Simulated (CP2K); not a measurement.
# GaNH3 (SMILES [NH2][GaH]): UPBE0/TZV2P-MOLOPT-PBE0-GTH (core potential)

Aim: the vertical doublet–quartet gap of GaNH3 at UPBE0/TZV2P-MOLOPT-PBE0-GTH (core potential), from 2 runs. 

The results are computed with CP2K 2026.2.

**1. Starting point**

GaNH3 has 5 atoms, charge 0, and is taken as a doublet. As SMILES, `[NH2][GaH]`. The coordinates come from a PBE0-D4/def2-TZVP relaxation. This is one conformer, not always the lowest.

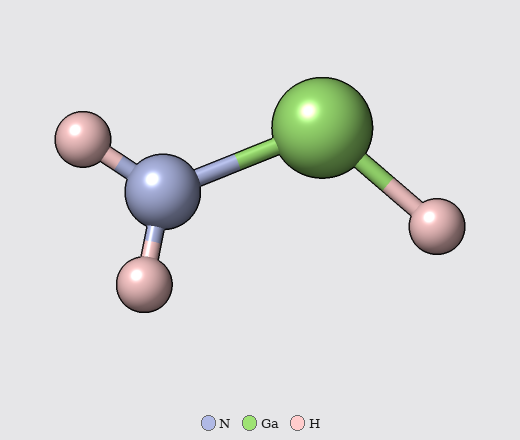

Viewed from a chosen angle; nitrogen light blue, gallium green, hydrogen pink.

**2. A single-point energy at UPBE0/TZV2P-MOLOPT-PBE0-GTH (core potential)**

Input file molecule.xyz:

```xyz
5

N     -0.211900    -0.684000     0.064700
Ga     0.815500     0.782900     0.417000
H     -0.946800    -0.701300    -0.625100
H     -0.115200    -1.569300     0.532000
H      0.508200     2.097900    -0.430100
```

Input file molecule.inp:

```
&GLOBAL
  PROJECT_NAME molecule
  RUN_TYPE ENERGY
  PRINT_LEVEL MEDIUM
&END

&FORCE_EVAL
  METHOD QUICKSTEP
  &DFT
    BASIS_SET_FILE_NAME BASIS_MOLOPT_UZH
    BASIS_SET_FILE_NAME BASIS_ADMM_UZH
    POTENTIAL_FILE_NAME POTENTIAL_UZH
    MULTIPLICITY 2
    LSD T
    &QS
      METHOD GPW
      EPS_DEFAULT 1.0E-10
    &END
    # plane-wave cutoff in Ry
    &MGRID
      CUTOFF 400
      REL_CUTOFF 50
      NGRIDS 4
    &END
    # cluster boundary conditions
    &POISSON
      PERIODIC NONE
      POISSON_SOLVER MULTIPOLE
    &END
    # SCF settings
    &SCF
      SCF_GUESS ATOMIC
      EPS_SCF 1.0E-06
      MAX_SCF 30
      &OT
        MINIMIZER CG
        PRECONDITIONER FULL_ALL
      &END
      &OUTER_SCF
        EPS_SCF 1.0E-06
        MAX_SCF 8
      &END
    &END
    # exchange and correlation
    &XC
      &XC_FUNCTIONAL
        &PBE
          SCALE_X 0.75
          SCALE_C 1.0
        &END
      &END
      # exact exchange
      &HF
        FRACTION 0.25
        &SCREENING
          EPS_SCHWARZ 1.0E-09
        &END
        &MEMORY
          MAX_MEMORY 1050
        &END
      &END
    &END
    &AUXILIARY_DENSITY_MATRIX_METHOD
      ADMM_TYPE ADMMS
      EXCH_CORRECTION_FUNC PBEX
    &END
    # extra output
    &PRINT
      &MOMENTS
        PERIODIC F
        REFERENCE COM
        MAX_MOMENT 1
      &END
      &MO_CUBES
        NLUMO 1
        NHOMO -1
        WRITE_CUBE F
      &END
      &HIRSHFELD OFF
      &END
    &END
  &END
  # structure
  &SUBSYS
    &CELL
      ABC 8.8 10.7 8.2
      PERIODIC NONE
    &END
    &TOPOLOGY
      COORD_FILE_NAME molecule.xyz
      COORD_FILE_FORMAT XYZ
      &CENTER_COORDINATES
      &END
    &END
    &KIND N
      BASIS_SET ORB TZV2P-MOLOPT-PBE0-GTH-q5
      BASIS_SET AUX_FIT admm-tzp-q5
      POTENTIAL GTH-PBE0-q5
    &END
    &KIND Ga
      BASIS_SET ORB TZV2P-MOLOPT-PBE0-GTH-q13
      BASIS_SET AUX_FIT admm-tzp-q13
      POTENTIAL GTH-PBE0-q13
    &END
    &KIND H
      BASIS_SET ORB TZV2P-MOLOPT-PBE0-GTH-q1
      BASIS_SET AUX_FIT admm-tzp-q1
      POTENTIAL GTH-PBE0-q1
    &END
  &END
&END
```

Started as:

```console
$ OMP_NUM_THREADS=1 cp2k.psmp molecule.inp > molecule.out
```

Log:

```text
CP2K| version string:                                       CP2K version 2026.2
[...]
 GLOBAL| Method name                                                        CP2K
[...]
 GLOBAL| Run type                                                         ENERGY
[...]
 DFT| Spin unrestricted (spin-polarized) Kohn-Sham calculation               UKS
 DFT| Multiplicity                                                             2
[...]
 DFT| Charge                                                                   0
[...]
 FUNCTIONAL| PBE:
 QS| Method:                                                                 GPW
[...]
 QS| Density cutoff [a.u.]:                                                200.0
[...]
 QS| Relative density cutoff [a.u.]:                                        25.0
[...]
                             - Atoms:                                          5
[...]
                             - Spherical basis functions:                    112
[...]
 Number of electrons:                                                         11
[...]
     1 OT CG       0.15E+00   11.8     0.11850613       -84.8367479532 -8.48E+01
[...]
    28 OT CG       0.24E+00    9.3     0.00000074       -86.9868684600 -4.63E-10
  *** SCF run converged in    28 steps ***
[...]
  Overlap energy of the core charge distribution:               0.00000030335904
  Self energy of the core charge distribution:               -126.61764205530497
  Core Hamiltonian energy:                                     37.27497838064842
  Hartree energy:                                              15.69869596470765
  Exchange-correlation energy:                                -10.57376403059724
  Hartree-Fock Exchange energy:                                -2.76913702285074
  Total energy:                                               -86.98686846003784
[...]
                     Mulliken Population Analysis
 #  Atom  Element  Kind  Atomic population (alpha,beta) Net charge  Spin moment
       1     N        1         2.723237     2.720476    -0.443713     0.002761
       2     Ga       2         6.766778     5.955477     0.277746     0.811301
       3     H        3         0.458672     0.440829     0.100499     0.017843
       4     H        3         0.450519     0.452841     0.096640    -0.002322
       5     H        3         0.600795     0.430377    -0.031172     0.170417
 # Total charge and spin       11.000000    10.000000     0.000000     1.000000
[...]
  Dipole moment [Debye]
    X= -0.4409757E+00 Y= -0.7844660E+00 Z= -0.8385152E-01  Total=      0.9038128
[...]
 WARNING : did not converge in ot_eigensolver
 number of iterations          299  exceeded maximum
 current gradient / target gradient   2.4199132090943811E-005  /    1.0000000000000001E-005
[...]
 WARNING : did not converge in ot_eigensolver
 number of iterations          299  exceeded maximum
 current gradient / target gradient   1.0363046812068436E-004  /    1.0000000000000001E-005
[...]
 HOMO - LUMO gap [eV] :    5.000270
 ENERGY| Total FORCE_EVAL ( QS ) energy [hartree]            -86.986868460037840
[...]
```

Wall time 7.7 min (1 thread of Intel Xeon Platinum 8259CL at 2.50GHz (Skylake/Cascade Lake), shared host); peak memory 1 GiB.

**3. The quartet**

Input file molecule.inp:

```
&GLOBAL
    PROJECT molecule
    RUN_TYPE ENERGY
    PRINT_LEVEL MEDIUM
&END GLOBAL
&FORCE_EVAL
    METHOD Quickstep
    &DFT
        BASIS_SET_FILE_NAME BASIS_MOLOPT_UZH
        BASIS_SET_FILE_NAME BASIS_ADMM_UZH
        POTENTIAL_FILE_NAME POTENTIAL_UZH
        CHARGE 0
        MULTIPLICITY 4
        LSD T
        &QS
            METHOD GPW
            EPS_DEFAULT 1.0E-10
        &END QS
        &MGRID
            CUTOFF 400
            REL_CUTOFF 50
            NGRIDS 4
        &END MGRID
        &POISSON
            PERIODIC NONE
            POISSON_SOLVER MULTIPOLE
        &END POISSON
        &SCF
            SCF_GUESS ATOMIC
            EPS_SCF 1.0E-06
            MAX_SCF 30
            &OT ON
                MINIMIZER CG
                PRECONDITIONER FULL_ALL
            &END OT
            &OUTER_SCF
                EPS_SCF 1.0E-06
                MAX_SCF 8
            &END OUTER_SCF
        &END SCF
        &XC
            &XC_FUNCTIONAL
                &PBE
                    SCALE_X 0.75
                    SCALE_C 1.0
                &END PBE
            &END XC_FUNCTIONAL
            &HF
                FRACTION 0.25
                &SCREENING
                    EPS_SCHWARZ 1.0E-09
                    SCREEN_ON_INITIAL_P F
                &END SCREENING
                &INTERACTION_POTENTIAL
                    POTENTIAL_TYPE COULOMB
                &END INTERACTION_POTENTIAL
                &MEMORY
                    MAX_MEMORY 1050
                &END MEMORY
            &END HF
        &END XC
        &AUXILIARY_DENSITY_MATRIX_METHOD
            ADMM_TYPE ADMMS
            EXCH_CORRECTION_FUNC PBEX
        &END AUXILIARY_DENSITY_MATRIX_METHOD
        &PRINT
            &MOMENTS
                PERIODIC F
                REFERENCE COM
                MAX_MOMENT 1
            &END MOMENTS
            &MO_CUBES
                NLUMO 3
                NHOMO -1
                WRITE_CUBE F
            &END MO_CUBES
            &HIRSHFELD OFF
            &END HIRSHFELD
        &END PRINT
    &END DFT
    &SUBSYS
        &CELL
            ABC [angstrom] 8.8 10.7 8.2
            PERIODIC NONE
        &END CELL
        &COORD
            N     -0.211900    -0.684000     0.064700
            Ga     0.815500     0.782900     0.417000
            H     -0.946800    -0.701300    -0.625100
            H     -0.115200    -1.569300     0.532000
            H      0.508200     2.097900    -0.430100
        &END COORD
        &TOPOLOGY
            &CENTER_COORDINATES
            &END CENTER_COORDINATES
        &END TOPOLOGY
        &KIND N
            BASIS_SET ORB TZV2P-MOLOPT-PBE0-GTH-q5
            BASIS_SET AUX_FIT admm-tzp-q5
            POTENTIAL GTH-PBE0-q5
        &END KIND
        &KIND Ga
            BASIS_SET ORB TZV2P-MOLOPT-PBE0-GTH-q13
            BASIS_SET AUX_FIT admm-tzp-q13
            POTENTIAL GTH-PBE0-q13
        &END KIND
        &KIND H
            BASIS_SET ORB TZV2P-MOLOPT-PBE0-GTH-q1
            BASIS_SET AUX_FIT admm-tzp-q1
            POTENTIAL GTH-PBE0-q1
        &END KIND
    &END SUBSYS
&END FORCE_EVAL
```

Started as:

```console
$ OMP_NUM_THREADS=1 cp2k.psmp -i molecule.inp > molecule.out 2>&1
```

Log:

```text
CP2K| version string:                                       CP2K version 2026.2
[...]
 GLOBAL| Method name                                                        CP2K
[...]
 GLOBAL| Run type                                                         ENERGY
[...]
 DFT| Spin unrestricted (spin-polarized) Kohn-Sham calculation               UKS
 DFT| Multiplicity                                                             4
[...]
 DFT| Charge                                                                   0
[...]
 FUNCTIONAL| PBE:
 QS| Method:                                                                 GPW
[...]
 QS| Density cutoff [a.u.]:                                                200.0
[...]
 QS| Relative density cutoff [a.u.]:                                        25.0
[...]
                             - Atoms:                                          5
[...]
                             - Spherical basis functions:                    112
[...]
 Number of electrons:                                                         12
[...]
     1 OT CG       0.15E+00   11.1     0.08899619       -85.0615624012 -8.51E+01
[...]
    25 OT CG       0.27E+00    8.5     0.00000086       -86.8223972882 -5.39E-10
  *** SCF run converged in    25 steps ***
[...]
  Overlap energy of the core charge distribution:               0.00000030335904
  Self energy of the core charge distribution:               -126.61764205530497
  Core Hamiltonian energy:                                     37.32229677656436
  Hartree energy:                                              15.78972408987556
  Exchange-correlation energy:                                -10.54628241201479
  Hartree-Fock Exchange energy:                                -2.77049399063364
  Total energy:                                               -86.82239728815443
[...]
                     Mulliken Population Analysis
 #  Atom  Element  Kind  Atomic population (alpha,beta) Net charge  Spin moment
       1     N        1         2.943784     1.916134     0.140082     1.027650
       2     Ga       2         7.640740     5.771865    -0.412606     1.868875
       3     H        3         0.433050     0.433154     0.133796    -0.000105
       4     H        3         0.415573     0.444057     0.140370    -0.028484
       5     H        3         0.566853     0.434790    -0.001643     0.132063
 # Total charge and spin       12.000000     9.000000    -0.000000     3.000000
[...]
  Dipole moment [Debye]
    X= -0.3517590E+01 Y= -0.4960288E+01 Z= -0.1164878E+01  Total=      6.1915136
[...]
 WARNING : did not converge in ot_eigensolver
 number of iterations          299  exceeded maximum
 current gradient / target gradient   1.0947860508377782E-003  /    1.0000000000000001E-005
[...]
 WARNING : did not converge in ot_eigensolver
 number of iterations          299  exceeded maximum
 current gradient / target gradient   8.7613567330073992E-004  /    1.0000000000000001E-005
[...]
 HOMO - LUMO gap [eV] :    3.014961
 ENERGY| Total FORCE_EVAL ( QS ) energy [hartree]            -86.822397288154434
[...]
```

Wall time 6.4 min (1 thread of Intel Xeon Platinum 8259CL at 2.50GHz (Skylake/Cascade Lake), shared host); peak memory 1 GiB.

**4. What came out**

Level: UPBE0/TZV2P-MOLOPT-PBE0-GTH (core potential).

| quantity | value |
| --- | --- |
| doublet: total energy | -86.98687 Eh |
| doublet: dipole moment | 0.90 D |
| doublet: HOMO energy (highest over α and β) | -5.64 eV |
| doublet: LUMO energy (lowest over α and β) | -2.26 eV |
| doublet: ⟨S²⟩ | 0.754 |
| quartet: total energy | -86.82240 Eh |
| quartet: dipole moment | 6.19 D |
| quartet: HOMO energy (highest over α and β) | -2.87 eV |
| quartet: ⟨S²⟩ | 3.756 |
| vertical energy of the quartet above the doublet | 4.475 eV |

**Reading.** At this shape the quartet lies 4.48 eV (103 kcal/mol) above the doublet.
